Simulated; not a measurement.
**Run report: Cs2B, single-point calculation**

System: Cs2B (Fm-3m, 3 atoms in the cell).
Method: DFT PBE, scalar-relativistic, plane waves, PAW.

The structure was made by swapping elements on the sites of another compound; it need not be a known phase.

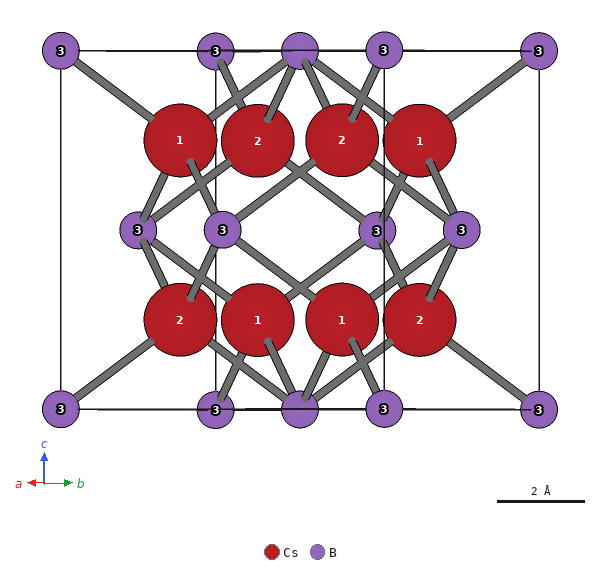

Fig. 1: The structure as given in the input (ball-and-stick view of the cell 4 times as large as that of the calculation, set on its symmetry axes, seen at an oblique angle; atoms are numbered from 1 in the order of the input). Near neighbours in the crystal (not all of them lie inside the picture): Cs has 4 B at 3.60 Å; B has 8 Cs at 3.60 Å.

### Input
```yaml
crystal:
  lattice:
    - [0.0, 4.1532462204, 4.1532462204]
    - [4.1532462204, 0.0, 4.1532462204]
    - [4.1532462204, 4.1532462204, 0.0]
  atoms:
    - { symbol: Cs, position: [0.25, 0.25, 0.25] }
    - { symbol: Cs, position: [0.75, 0.75, 0.75] }
    - { symbol: B, position: [0.0, 0.0, 0.0] }
basis:
  ecutwfc: 420
kpoints:
  mp_grid: { grid: [10, 10, 10] }
hamiltonian:
  xcs: pbe
scf:
  occupations: { method: gaussian, width: 0.1 }
  max_iter: 60
output:
  forces: true
  eigenvalues: true
  stress: true
```

Launch command:
```bash
dft run input.yaml --threads 1 --pin off --max-ram 2560MiB --backend cpu --events-out ev --progress --plain --runs-dir out
```

### The program's output
```
Error: YAML parse error: error: line 15 column 3: unknown field `xcs`, expected one of xc, dispersion, noncollinear_xc, pseudopotentials, hubbard, deformation_potential_offset, integrals
  --> <input>:15:3
   |
13 |   mp_grid: { grid: [10, 10, 10] }
14 | hamiltonian:
15 |   xcs: pbe
   |   ^ unknown field `xcs`, expected one of xc, dispersion, noncollinear_xc, pseudopotentials, hubbard, deformation_potential_offset, integrals
16 | scf:
17 |   occupations: { method: gaussian, width: 0.1 }
   |
```

### Outcome

| quantity | value |
| --- | --- |
| outcome | refused by the program |
| space group (tolerance 0.01 Å) | Fm-3m (225) |
| hardware | 1 thread of Arm Neoverse V1, 112 GiB of memory available, shared host |

### Diagnosis

This input holds a deliberate fault: a misspelt key (`hamiltonian.xc`). The program refused the input: “YAML parse error: error: line 15 column 3: unknown field `xcs`, expected one of xc, dispersion, noncollinear_xc, pseudopotentials, hubbard, deformation_potential_offset, integrals --> <input>:15:3 | 13 | mp_grid: { grid: [10, 10, 10] } 14 | hamiltonian: 15 | xcs: pbe | ^ unknown field `xcs`, expected one of xc, …”

The run behind this (3 atoms in its input) lasted 0.02 s of wall time on one thread of Arm Neoverse V1. The machine was shared, so the time is rough. The program was a development build.
